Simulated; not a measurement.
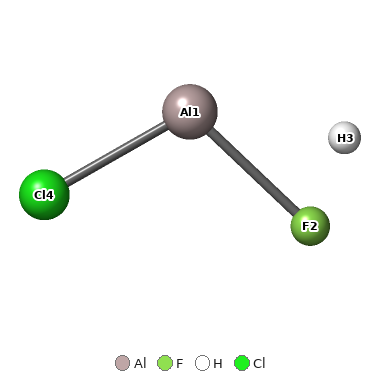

The system is the reacting system AlClFH (fragments AlClFH where the first distance is long, AlCl + FH where the second is long); the picture shows the reference structure. First axis: distance F2–H3 (bond that forms). Second axis: distance Al1–H3 (bond that breaks). Relaxed at each point: all other coordinates. Grid: 12 × 12 points. Points are written as (first, second). Energies are in eV, from the lowest grid point. Energies and slopes of some neighbouring points disagree (a jump in structure or state, or too coarse a mesh). The reference is spin-restricted, so regions where a bond is pulled apart into radicals lie too high. Theory: RKS PBE-D4/def2-TZVP.

Its coordinates:

```xyz
4

Al    0.0712    0.7445   -0.3425
F     0.4448   -1.2323    0.3168
H     1.3766   -0.7684   -0.2959
Cl   -1.8926    1.2562    0.3217
```

Range: distance F2–H3 (bond that forms) from 0.819 to 2.019 Å; distance Al1–H3 (bond that breaks) from 1.368 to 2.868 Å.

Question: What will the energy surface look like?

Answer: The lowest grid point is at (2.019 Å, 1.546 Å). It lies at the edge of the scanned range, so the true minimum may lie outside. Some other grid points that lie below all their computed neighbours, which need not make them true minima: (0.961 Å, 2.375 Å) (1.32 eV higher). The highest grid point, (0.819 Å, 1.368 Å), lies 4.50 eV above the lowest.

| second ↓, first → | 0.819 | 0.879 | 0.961 | 1.056 | 1.158 | 1.267 | 1.382 | 1.501 | 1.625 | 1.753 | 1.884 | 2.019 |
| --- | --- | --- | --- | --- | --- | --- | --- | --- | --- | --- | --- | --- |
| 2.868 | 1.86 | 1.46 | 1.37 | 1.63 | 2.09 | 2.65 | 3.09 | 3.32 | 3.42 | 3.42 | 3.36 | 3.26 |
| 2.700 | 1.86 | 1.45 | 1.34 | 1.59 | 2.07 | 2.59 | 3.00 | 3.21 | 3.27 | 3.23 | 3.12 | 2.98 |
| 2.535 | 1.86 | 1.45 | 1.33 | 1.55 | 2.03 | 2.52 | 2.87 | 3.03 | 3.04 | 2.95 | 2.80 | 2.62 |
| 2.375 | 1.89 | 1.46 | 1.32 | 1.52 | 1.99 | 2.42 | 2.71 | 2.81 | 2.76 | 2.62 | 2.43 | 2.21 |
| 2.221 | 1.95 | 1.51 | 1.34 | 1.51 | 1.94 | 2.30 | 2.51 | 2.54 | 2.43 | 2.24 | 2.01 | 1.77 |
| 2.071 | 2.07 | 1.60 | 1.40 | 1.53 | 1.90 | 2.17 | 2.29 | 2.24 | 2.08 | 1.84 | 1.57 | 1.30 |
| 1.928 | 2.25 | 1.76 | 1.52 | 1.60 | 1.88 | 2.05 | 2.07 | 1.95 | 1.72 | 1.44 | 1.14 | 0.85 |
| 1.792 | 2.54 | 2.01 | 1.72 | 1.74 | 1.89 | 1.96 | 1.89 | 1.69 | 1.41 | 1.08 | 0.76 | 0.46 |
| 1.664 | 2.94 | 2.37 | 2.03 | 1.99 | 1.98 | 1.94 | 1.77 | 1.50 | 1.17 | 0.82 | 0.47 | 0.15 |
| 1.546 | 3.49 | 2.88 | 2.48 | 2.37 | 2.17 | 2.03 | 1.78 | 1.45 | 1.07 | 0.68 | 0.33 | 0.00 |
| 1.443 | 3.94 | 3.32 | 3.05 | 2.88 | 2.49 | 2.26 | 1.94 | 1.55 | 1.14 | 0.73 | 0.36 | 0.03 |
| 1.368 | 4.50 | 3.86 | 3.63 | 3.10 | 2.86 | 2.57 | 2.19 | 1.77 | 1.32 | 0.90 | 0.53 | 0.20 |

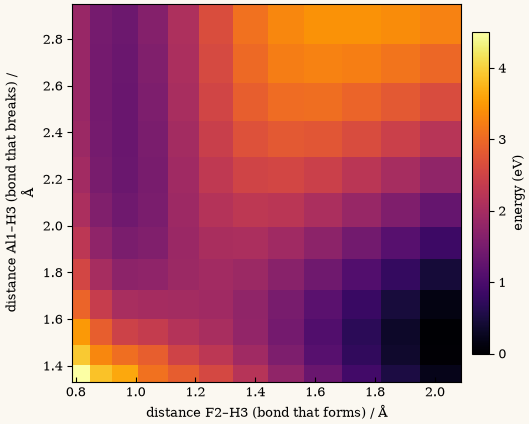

Drawn: one coloured cell a grid point.

Each point was launched as `dft run input.yaml --threads 1 --pin off --max-ram 2560MiB --backend cpu --events-out ev --progress --plain --runs-dir out`. Time for the 144 points that were run: 12 min on 1 thread of Arm Neoverse V2, with other jobs on the host.
